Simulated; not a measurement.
# Electron bands of 1T-PtSe₂ bilayer in an electric field

1T-PtSe₂ bilayer; a = 3.735 Å in the plane. Calculated with the PBE functional (a plane-wave cutoff of 420 eV and 12 × 12 × 1 k-points). The field stands at right angles to the layer. Each panel has its zero at its own valence-band top.

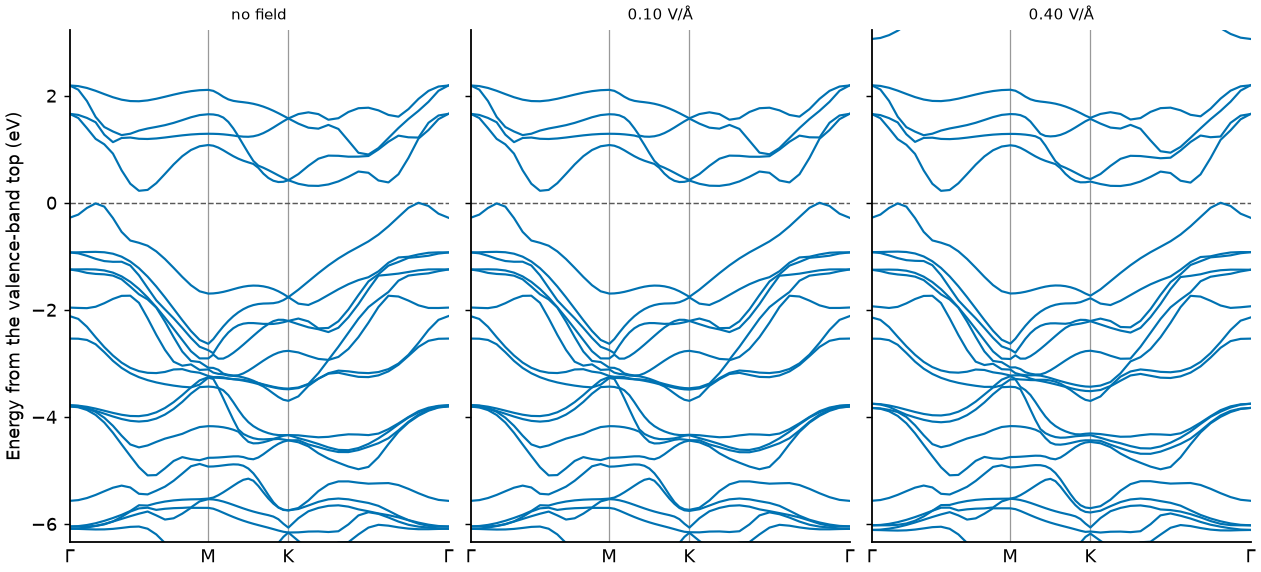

| field | gap on the path (eV) | smallest vertical gap (eV) | valence top | conduction bottom |
| --- | --- | --- | --- | --- |
| no field | 0.22 | 0.80 | between Γ and K (about 19 % of the way from Γ) | between Γ and M (about 50 % of the way from Γ) |
| 0.10 V/Å | 0.22 | 0.80 | between Γ and K (about 19 % of the way from Γ) | between Γ and M (about 50 % of the way from Γ) |
| 0.40 V/Å | 0.22 | 0.80 | between Γ and K (about 19 % of the way from Γ) | between Γ and M (about 50 % of the way from Γ) |

The gap on this path changes by less than 0.01 eV. Spin–orbit coupling is left out.

What the underlying runs cost (PBE-D3(BJ), PtSe2, 6 atoms, k-mesh 12×12×1, cutoff 420 eV), all on 4 threads of Intel Xeon at 2.50GHz (Skylake/Cascade Lake), shared host:

| run | runs | wall time |
| --- | --- | --- |
| SCF, bands and DOS | 1 | 40 s |
| SCF and bands | 2 | 39 to 40 s each |
